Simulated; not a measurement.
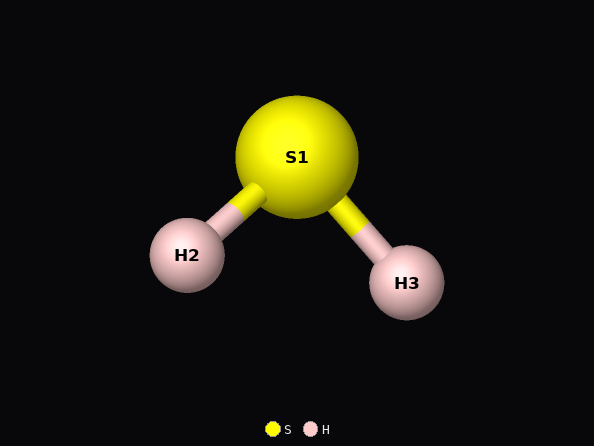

Atoms carry their numbers in the input. The geometry was computed by an optimisation with PBE0-D4/def2-TZVP.

Q: How are the neighbours of atom 1 arranged?

A: S1 has 2 neighbours (H2 at 1.34, H3 at 1.34 Å); the arrangement is bent.

Run time: a run of the PBE0-D4/def2-TZVP relaxation behind this (3 atoms in its input) took 0.5 s on 4 threads of Arm Neoverse V2. The host was shared with other jobs. The program was a development build.
